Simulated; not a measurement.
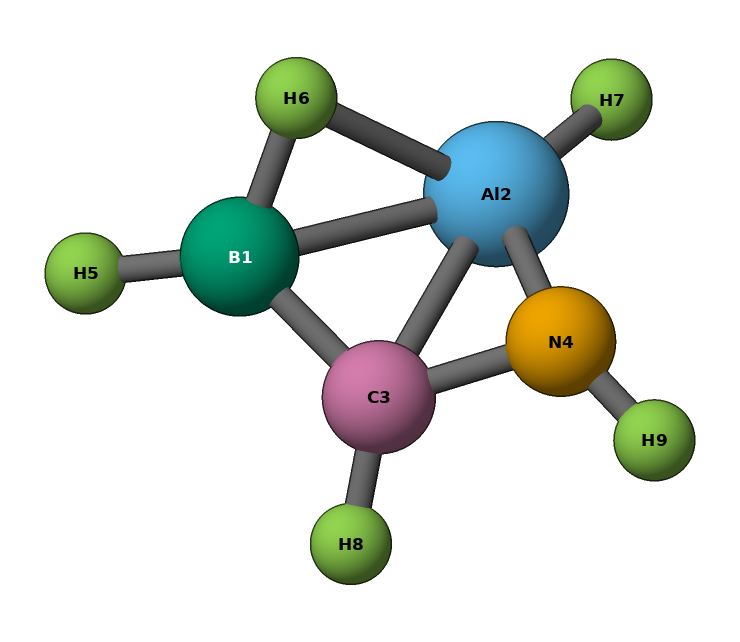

The questions are on Mulliken charges. The geometry was computed by an optimisation with PBE0-D4/def2-TZVP. No frequency run is at hand to confirm it as a minimum. Level of theory: RKS PBE0-D4/def2-TZVP.

Q: Which atom carries the highest charge (most positive or least negative)?

A: Al2 (0.32 e).

Q: And the lowest?

A: N4 (−0.41 e).

List the Mulliken charges.

```
atom  value (e)
  B1      −0.21
 Al2       0.32
  C3      −0.02
  N4      −0.41
  H5       0.02
  H6       0.03
  H7      −0.06
  H8       0.12
  H9       0.22
```

Mulliken values depend strongly on the basis set and can even reverse the polarity of a bond.

Time and hardware: the PBE0-D4/def2-TZVP run behind this (9 atoms in its input) took 21 s of wall time on 2 threads of AMD EPYC 9R45. The host was shared, so the time is rough. The program was a development build.
